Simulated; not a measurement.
**CH$_{2}$F$_{2}$Ge (SMILES [CH2]=[Ge]([F])[F]): density, localisation and related maps**

Input file:

```
basis:
  gaussian:
    orbitals: def2-TZVPD
crystal:
  periodic: [false, false, false]
  atoms:
    - {symbol: C, position_ang: [0.691857, -0.596014, -1.658474]}
    - {symbol: F, position_ang: [-1.348544, 1.543093, -2.737190]}
    - {symbol: F, position_ang: [-1.974614, -1.050258, -3.266493]}
    - {symbol: Ge, position_ang: [-0.675212, -0.064240, -2.646452]}
    - {symbol: H, position_ang: [0.998669, -1.633294, -1.771999]}
    - {symbol: H, position_ang: [1.431685, 0.160106, -1.405684]}
output: {forces: true, orbitals: {seedname: orbitals}}
hamiltonian:
  xc: pbe0
```

Command:

```sh
dft run input.yaml --threads 1 --pin off --max-ram 2610MiB --events-out events.jsonl --progress --plain --runs-dir runs
```

Geometry: PBE0-D3(BJ)/pcseg-1.

Method: isolated molecule in a Gaussian basis; Kohn-Sham density functional theory, functional PBE0.

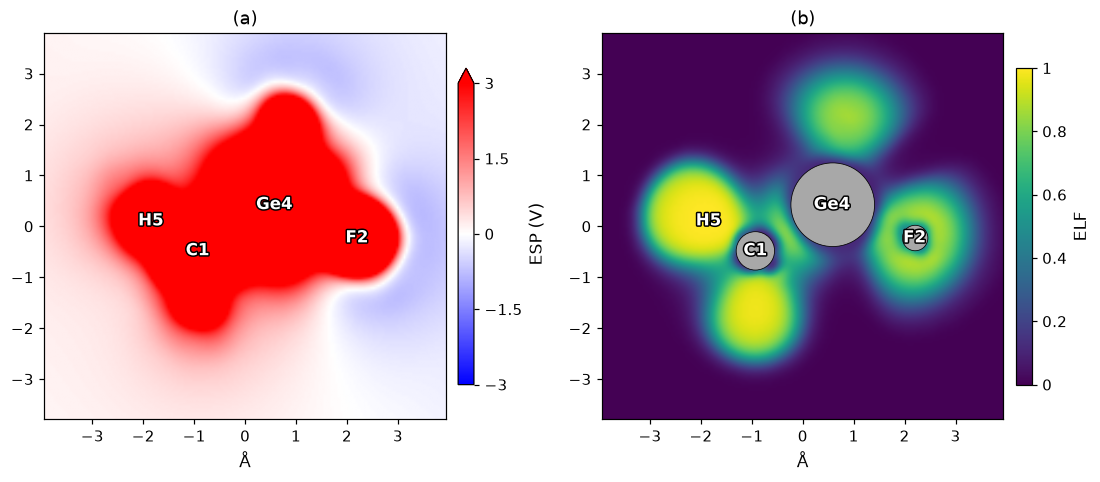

Figure 1. (a) electrostatic potential; (b) ELF on the plane of atoms C1, Ge4 and F2. Grey discs cover the atomic cores in the ELF map.

**What do the fields say about this system?**

- Atoms in the plane: C, F, Ge and H.
- Ge–F (1.75 Å): the ELF peaks at about 0.80 in the valence shell of F, 0.5 Å from its nucleus, and is about 0.30 at the midpoint.
- C–Ge (1.77 Å): the ELF peaks at about 0.80 in the valence shell of C, 0.7 Å from its nucleus, and is about 0.50 at the midpoint.
- C–H (1.09 Å): the ELF climbs to about 1 towards the hydrogen, as it does in any bond to H: an ordinary covalent bond to hydrogen.
- The ELF also peaks beside F2 and F3, away from the bonds: lone-pair regions.
- In this plane, outside the dense part of the molecule, the potential is most negative (−0.8 V) near F2.

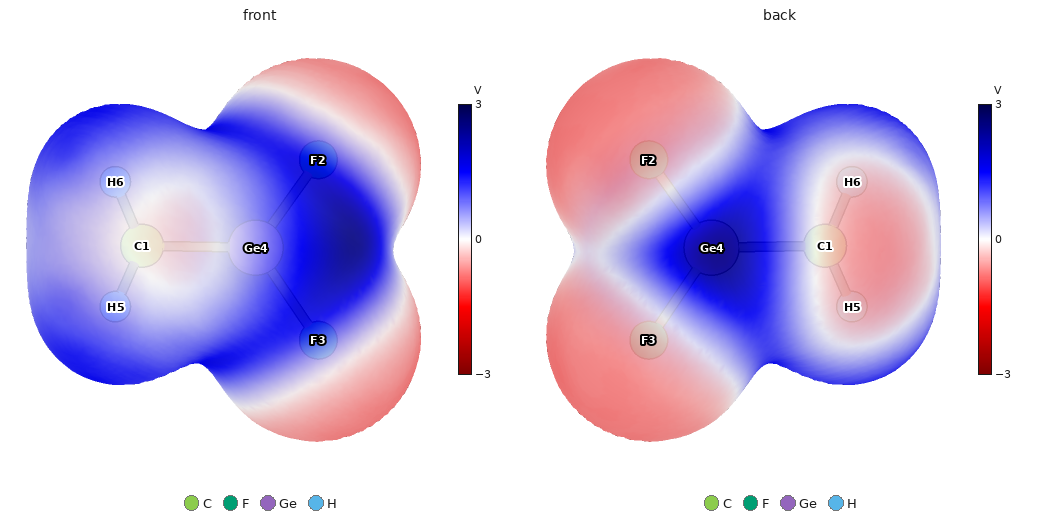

Figure 2. The electrostatic potential painted on the density surface at 0.002 e/bohr³, seen from the front and from behind; red is negative and blue positive.

**Where is the surface potential most negative and most positive?**

The most negative region (about −0.8 V, or −18 kcal/mol for a unit charge) lies over F2 and F3, the most positive (about +2.4 V, or +55 kcal/mol for a unit charge) over Ge4.

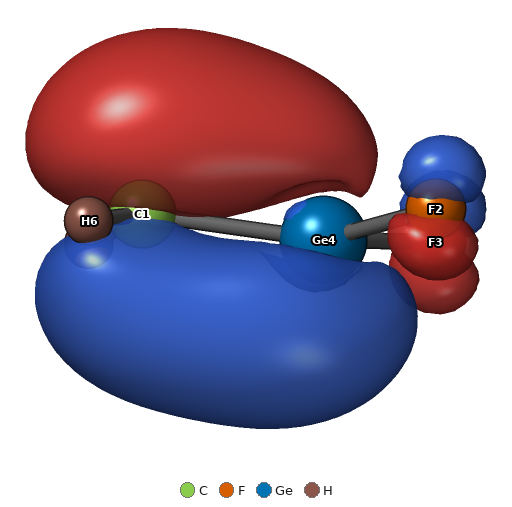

Figure 3. One frontier orbital at ±0.1 Å⁻³ᐟ² (red and blue are the two phases), seen from one side.

**Which orbital is it: HOMO or LUMO?**

The HOMO, at −7.27 eV. It lies mainly on C1 (about 55 %) and Ge4 (about 35 %).

Run time: the run behind this (6 atoms in its input) took 14 s of wall time on one thread of Arm Neoverse N1. The host was shared, so the time is rough. The program was a development build.
